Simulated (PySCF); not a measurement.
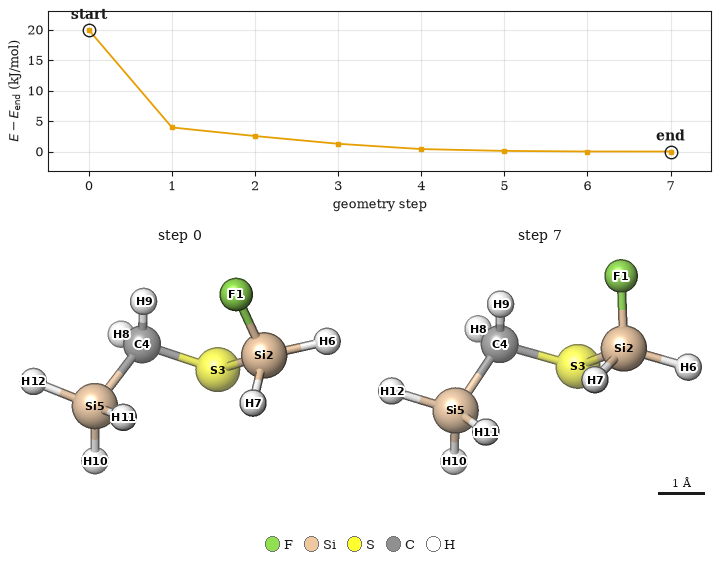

First and last geometry of a relaxation of CH$_{7}$FSSi$_{2}$, with the history of the run. A ball-and-stick model, seen from a free direction.

The start comes from GFN2-xTB. Its atoms were then displaced at random by about 0.01 Å.

Computed with PBE0-D3(BJ)/def2-SVP geometry optimisation, gas phase (PySCF). 

Q: What do the curves and the structures tell?

A: It converged. The largest move after the best rigid fit is that of F1, 0.77 Å. By element the largest moves are F 0.77 Å, H 0.67 Å, Si 0.15 Å, C 0.11 Å, S 0.08 Å. Among the contacts that change: S3–C4 1.792 → 1.840 Å, Si2–H7 1.444 → 1.486 Å, C4–Si5 1.933 → 1.892 Å, Si5–H12 1.459 → 1.496 Å. Among the angles between lasting bonds that change: H6–Si2–H7 117.4° → 113.2°, F1–Si2–H6 106.2° → 109.6°, C4–Si5–H12 106.8° → 109.9°. Among other motions, groups turn about Si2–S3 by about 30°. After 7 geometry steps the energy has fallen by 19.9 kJ/mol.

Cost: the PBE0-D3(BJ)/def2-SVP geometry optimisation behind this (12 atoms in its input) took 41 s of wall time on one thread of Arm Neoverse V1, with a peak memory of 0.48 GiB. The host was shared with other jobs.
